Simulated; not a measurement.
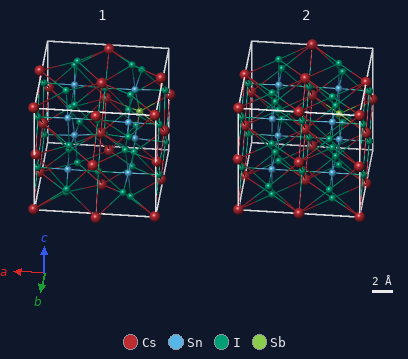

Two geometries of a defect cell of composition Cs8Sn8I23Sb, drawn at one scale. One is the start of a relaxation, the other its converged end. Style: ball-and-stick. Shown: the cell of the calculation, from a free direction.

Level of theory: DFT, PBEsol, PAW, plane waves. (plane-wave cutoff 420 eV; k-point mesh 1 × 1 × 1; mesh shifted by (0.25, 0.25, 0.25); collinear spin; atoms relaxed in a fixed cell; force threshold 0.03 eV/Å; at most 80 steps)

Q: Which geometry has the lower energy?

A: Structure 1 is the relaxed one. The atom that moves furthest is the Sb atom (0.61 Å along [−1 −1 0]). Largest moves by element: Sb 0.61 Å, I 0.60 Å, Cs 0.54 Å, Sn 0.16 Å. The cell stays as it was. Near-neighbour distances that change, for instance: Cs–I 4.370 → 5.269 Å, Cs–I 4.339 → 5.222 Å, Cs–I 4.381 → 5.249 Å, Cs–I 4.352 → 5.214 Å. Among the angles between lasting bonds that change: Sn–Sb–Sn 178.7° → 154.0°, Sn–I–Sn 179.4° → 158.7°, Sn–I–Sn 179.6° → 159.9°. After 15 geometry steps the energy has fallen by 0.268 eV per cell of the calculation. Largest force component: 0.24 eV/Å at the start, 0.025 eV/Å at the end. The forces were under the threshold at step 3, but the run went on from there.

Cost: the PBEsol relaxation behind this (40 atoms in its input) needed 42 s on one NVIDIA H100 GPU, with 4 threads of AMD EPYC 7R13. Command: `dft run in.yaml --threads 4 --pin off --max-ram 42750MiB --runs-dir r --events-out ev --progress --plain --backend cuda --devices 0, --max-vram 37GiB`. The host was shared with other jobs. The program was a development build.
